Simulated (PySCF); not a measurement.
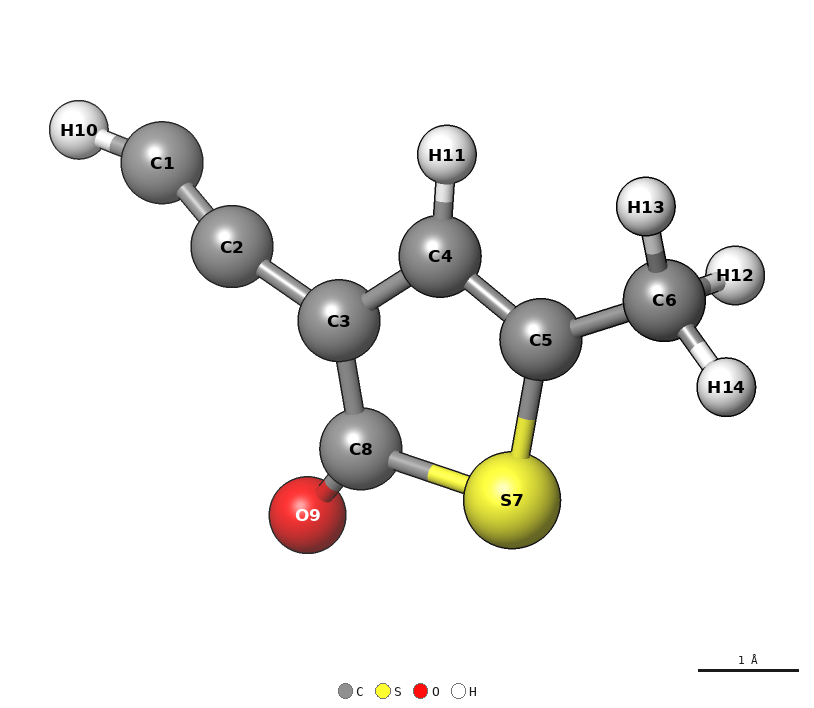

Orthographic view with a scale bar. State: charge −1, singlet. Geometry: a frame of a GFN2-xTB molecular-dynamics simulation, not a minimum.

Give an XYZ file in the frame of the picture: x to the right, y up, z towards the viewer, origin at the mean of the atomic positions.

```xyz
14
C7H5OS
C   -2.81   1.41  -1.51
C   -2.11   0.57  -0.91
C   -1.04  -0.18  -0.36
C   -0.02   0.47   0.34
C    0.99  -0.37   0.68
C    2.23   0.03   1.35
S    0.70  -1.98   0.13
C   -0.82  -1.46  -0.84
O   -1.35  -2.13  -1.67
H   -3.64   1.74  -2.09
H    0.05   1.49   0.60
H    2.94   0.28   0.49
H    2.04   0.97   1.97
H    2.85  -0.84   1.82
```

The PBE0/pcSseg-1 NMR shielding run behind this (14 atoms in its input) took 59 s of wall time on one thread (processor not recorded).
